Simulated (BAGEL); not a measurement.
# CH2O2Se (SMILES O=C(O)[SeH]) at HF/cc-pVDZ (density fitting with qzvpp-jkfit)

Aim: the vertical singlet–triplet gap of CH2O2Se at HF/cc-pVDZ (density fitting with qzvpp-jkfit), from 2 runs. 

The results are computed with BAGEL 1.2.2.

5 further runs of the same task are left out: 5 that didn't finish.

## Step 1: The system as given

The species is CH2O2Se (6 atoms), meant as a singlet with charge 0. As SMILES, `O=C(O)[SeH]`. Geometry: relaxed at PBE0-D4/def2-TZVP. This is one conformer, not always the lowest.

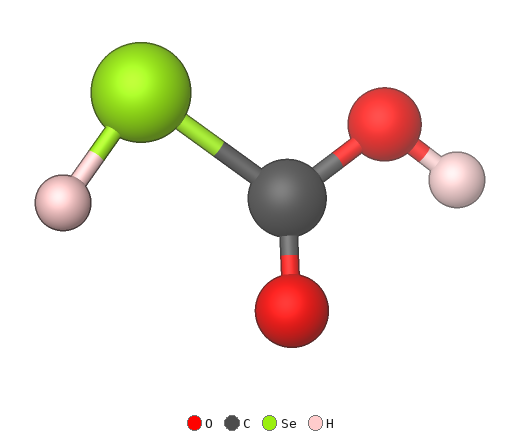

Viewed from a chosen angle; oxygen red, carbon dark grey, selenium green, hydrogen pink.

## Step 2: A single-point energy at HF/cc-pVDZ (density fitting with qzvpp-jkfit)

The input, job.json:

```json
{ "bagel" : [

{
  "title" : "molecule",
  "basis" : "cc-pvdz.json",
  "df_basis" : "qzvpp-jkfit",
  "angstrom" : true,
  "geometry" : [
    { "atom" : "O", "xyz" : [   -0.276900,   -0.663300,    1.138200 ] },
    { "atom" : "C", "xyz" : [    0.111000,   -0.154100,    0.132900 ] },
    { "atom" : "O", "xyz" : [    1.322400,   -0.339300,   -0.405500 ] },
    { "atom" : "Se", "xyz" : [   -0.872700,    1.058700,   -0.986600 ] },
    { "atom" : "H", "xyz" : [    1.797000,   -0.952500,    0.175600 ] },
    { "atom" : "H", "xyz" : [   -2.038700,    0.986400,   -0.100800 ] }
  ]
},
{
  "title" : "hf"
},
{
  "title" : "print",
  "file" : "orbitals.molden",
  "orbitals" : true
}

]}
```

The basis set cc-pVDZ is read from a file made from the Basis Set Exchange's data (not shown).

On the command line:

```console
$ BAGEL_NUM_THREADS=1 BAGEL job.json > job.out
```

The program printed:

```text
* using 1 threads per process

  ===============================================================
  ===============================================================

  *** Geometry ***

  { "atom" : "O", "xyz" : [     -0.523265,     -1.253455,      2.150886 ] },
  { "atom" : "C", "xyz" : [      0.209760,     -0.291207,      0.251145 ] },
  { "atom" : "O", "xyz" : [      2.498974,     -0.641184,     -0.766284 ] },
  { "atom" : "Se", "xyz" : [     -1.649164,      2.000653,     -1.864404 ] },
  { "atom" : "H", "xyz" : [      3.395838,     -1.799964,      0.331836 ] },
  { "atom" : "H", "xyz" : [     -3.852585,      1.864026,     -0.190484 ] },

  Number of auxiliary basis functions:      531

  Since a DF basis is specified, we compute 2- and 3-index integrals:
    o Being stored without compression. Storage requirement is 0.027 GB

  Number of basis functions:       79
  Number of electrons      :       58

    * METHOD: MOLECULE                             0.31

  *** RHF ***

  === Nuclear Repulsion ===
   246.3636311505

      * DIIS with orbital gradients will be used.

  === RHF iteration (cc-pvdz.json) ===
      0      -2588.33096066          0.01792774           0.10
      1      -2588.47946316          0.01365721           0.10
      2      -2588.59001301          0.00182162           0.10
      3      -2588.59252219          0.00102440           0.08
      4      -2588.59332477          0.00020712           0.10
      5      -2588.59341073          0.00010542           0.09
      6      -2588.59342843          0.00005115           0.09
      7      -2588.59343332          0.00000974           0.09
      8      -2588.59343348          0.00000310           0.09
      9      -2588.59343349          0.00000160           0.09
     10      -2588.59343349          0.00000055           0.09
     11      -2588.59343349          0.00000021           0.09
     12      -2588.59343349          0.00000009           0.09
     13      -2588.59343349          0.00000003           0.09
     14      -2588.59343349          0.00000001           0.09
     15      -2588.59343349          0.00000001           0.09
    * SCF iteration converged.

    * Permanent dipole moment:
           (   -0.235539,    -0.029861,     0.201141) a.u.

    * METHOD: HF                                   1.83

    * METHOD: PRINT                                0.02

  ===============================================================
```

It took 2.3 s on 1 thread of Arm Neoverse V1, shared host; peak memory 0.12 GiB.

## Step 3: The triplet

The input, job.json:

```json
{ "bagel": [

{
  "title": "molecule",
  "basis": "cc-pvdz.json",
  "df_basis": "qzvpp-jkfit",
  "angstrom": true,
  "geometry": [
    { "atom": "O", "xyz": [      -0.276900,      -0.663300,       1.138200 ] },
    { "atom": "C", "xyz": [       0.111000,      -0.154100,       0.132900 ] },
    { "atom": "O", "xyz": [       1.322400,      -0.339300,      -0.405500 ] },
    { "atom": "Se", "xyz": [      -0.872700,       1.058700,      -0.986600 ] },
    { "atom": "H", "xyz": [       1.797000,      -0.952500,       0.175600 ] },
    { "atom": "H", "xyz": [      -2.038700,       0.986400,      -0.100800 ] }
  ]
},

{ "title": "uhf", "nopen": 2 },

{ "title": "print", "file": "orbitals.molden", "orbitals": true }

]}
```

The basis set cc-pVDZ is read from a file made from the Basis Set Exchange's data (not shown).

On the command line:

```console
$ BAGEL_NUM_THREADS=1 BAGEL job.json > job.out
```

The program printed:

```text
* using 1 threads per process

  ===============================================================
  ===============================================================

  *** Geometry ***

  { "atom" : "O", "xyz" : [     -0.523265,     -1.253455,      2.150886 ] },
  { "atom" : "C", "xyz" : [      0.209760,     -0.291207,      0.251145 ] },
  { "atom" : "O", "xyz" : [      2.498974,     -0.641184,     -0.766284 ] },
  { "atom" : "Se", "xyz" : [     -1.649164,      2.000653,     -1.864404 ] },
  { "atom" : "H", "xyz" : [      3.395838,     -1.799964,      0.331836 ] },
  { "atom" : "H", "xyz" : [     -3.852585,      1.864026,     -0.190484 ] },

  Number of auxiliary basis functions:      531

  Since a DF basis is specified, we compute 2- and 3-index integrals:
    o Being stored without compression. Storage requirement is 0.027 GB

  Number of basis functions:       79
  Number of electrons      :       58

    * METHOD: MOLECULE                             0.31

  *** Open-shell HF ***

  === Nuclear Repulsion ===
   246.3636311505

      * DIIS with orbital gradients will be used.

  === UHF iteration (cc-pvdz.json) ===
      0      -2588.02370224          0.03792924           0.18
      1      -2588.13615174          0.03562593           0.18
      2      -2588.23912357          0.02562282           0.17
      3      -2588.37396782          0.00280727           0.18
      4      -2588.37710172          0.00150784           0.18
      5      -2588.37828018          0.00055186           0.18
      6      -2588.37866358          0.00025665           0.17
      7      -2588.37877870          0.00014646           0.18
      8      -2588.37880850          0.00011655           0.17
      9      -2588.37883252          0.00009432           0.18
[... 24 lines of this table left out ...]
     34      -2588.37887533          0.00000002           0.18
     35      -2588.37887533          0.00000001           0.17
     36      -2588.37887533          0.00000001           0.17
     37      -2588.37887533          0.00000001           0.17
    * SCF iteration converged.

    * S^2 (UHF) is 2.0251

    * Permanent dipole moment:
           (    0.770178,    -1.107018,     1.107002) a.u.

    * METHOD: UHF                                  7.03

    * METHOD: PRINT                                0.02

  ===============================================================
```

It took 7.5 s on 1 thread of Arm Neoverse V1, shared host; peak memory 0.12 GiB.

## Step 4: Results

Level: HF/cc-pVDZ (density fitting with qzvpp-jkfit).

```
                                        quantity           value
                           singlet: total energy  -2588.59343 Eh
                          singlet: dipole moment          0.79 D
                            singlet: HOMO energy       -10.15 eV
                            singlet: LUMO energy         3.47 eV
                          singlet: HOMO–LUMO gap        13.63 eV
                           triplet: total energy  -2588.37888 Eh
                          triplet: dipole moment          4.43 D
                                   triplet: ⟨S²⟩           2.025
vertical energy of the triplet above the singlet        5.838 eV
```

In words: At this shape the triplet lies 5.84 eV (563 kJ/mol) above the singlet.
